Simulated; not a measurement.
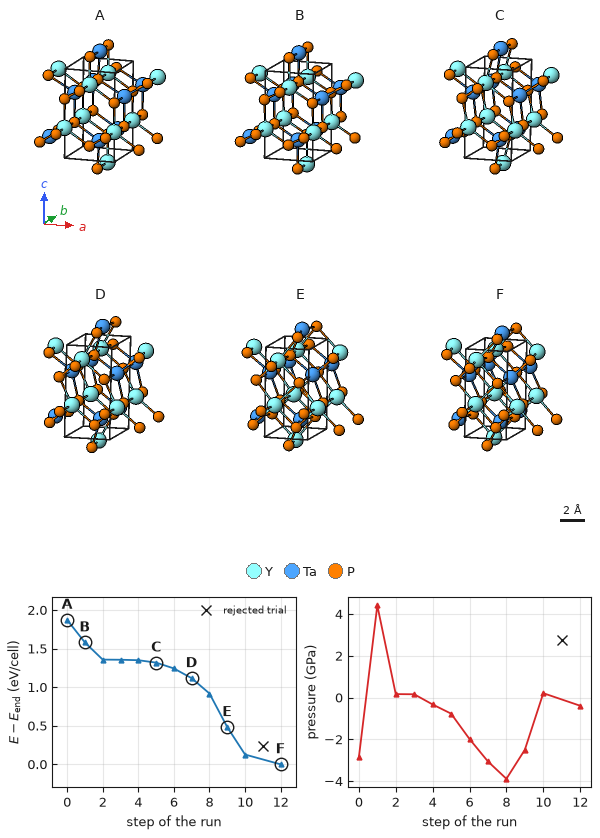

Frames of a relaxation of a crystal of YTaP$_{2}$ (a generated structure, set up in P1) (coarse preliminary run), marked on the history of the run. The picture is a ball-and-stick view of the cell of the calculation, seen slightly off an axis.

Method: DFT PBE, scalar-relativistic, plane waves, PAW. Settings: plane-wave cutoff 420 eV; k-point mesh 6 × 4 × 4; occupations gaussian; smearing width 0.2 eV; no spin polarisation; cell and atoms relaxed; force threshold 0.025 eV/Å; at most 60 steps.

Describe the path.

Answer. The run was cut off at its time limit before the relaxation converged, so the last structure is only a point on the way. The largest move relative to the cell is that of a Y atom, 1.06 Å roughly along [3 0 1]. Largest moves by element: Y 1.06 Å, P 0.95 Å, Ta 0.62 Å. The drawn cell changes as follows: a 4.556 → 3.824 Å (−16.1 %), b 5.301 → 5.265 Å (−0.7 %), c 7.893 → 7.819 Å (−0.9 %), α 88.7° → 89.9°, β 90.8° → 89.2°, γ 91.5° → 90.2°; the volume changes by −17.4 %. Near-neighbour distances that change, for instance: P–Y 5.193 → 2.746 Å, P–Y 5.222 → 2.794 Å, Ta–Y 3.846 → 3.558 Å, P–Ta 2.701 → 2.443 Å. New bonds form: P–Y (5.19 → 2.75 Å), P–Y (5.22 → 2.79 Å). Bond angles that change, for instance: P–Y–P 121.3° → 179.6°, P–Y–P 122.1° → 179.5°, Y–P–Y 122.3° → 178.8°. The space group stays P1 (No. 1). The energy falls by 1.873 eV per cell of the calculation in 11 accepted moves (12 points after the start). The largest force component goes from 1.5 to 0.36 eV/Å. Pressure: −2.86 GPa at the start and −0.39 GPa at the end. The line search rejected the trial step at point 11 of the run. From step 0 to 1: a Ta atom moves most (0.15 Å), volume −8.2 %, energy −0.293 eV per cell of the calculation. From step 1 to 5: a P atom moves most (0.36 Å), volume +3.1 %, energy −0.261 eV per cell of the calculation. From step 5 to 7: Y and P atoms move most (0.35 Å), volume −2.2 %, energy −0.202 eV per cell of the calculation. From step 7 to 9: a Y atom moves most (0.33 Å), volume −6.4 %, energy −0.635 eV per cell of the calculation. From step 9 to 12: a Y atom moves most (0.22 Å), volume −4.5 %, energy −0.482 eV per cell of the calculation.

```csv
step,"E − E(0), meV/atom","largest force component, eV/Å","pressure, GPa","volume, Å³/atom",note
0,0.00,1.5253,-2.86,23.815,
1,-36.64,1.2749,4.41,21.851,
2,-64.41,0.0460,0.17,22.695,
3,-64.64,0.0344,0.16,22.692,
4,-65.38,0.1309,-0.33,22.691,
5,-69.30,0.3527,-0.76,22.517,
6,-78.73,0.6392,-1.98,22.342,
7,-94.60,0.9350,-3.05,22.024,
8,-119.38,1.1561,-3.88,21.581,
9,-173.93,0.9645,-2.49,20.611,
10,-218.31,0.8493,0.21,19.636,
11,-204.40,1.5879,2.74,19.378,rejected
12,-234.19,0.3618,-0.39,19.677,
```

Run time: the PBE cell relaxation behind this (8 atoms in its input) was stopped at its time limit after 9.5 min of wall time on one thread of Arm Neoverse V2, with a peak memory of 0.58 GiB. Command: `dft run input.yaml --threads 1 --pin off --max-ram 2560MiB --backend cpu --events-out ev --progress --plain --runs-dir out`. The host was shared with other jobs. The program was a development build.
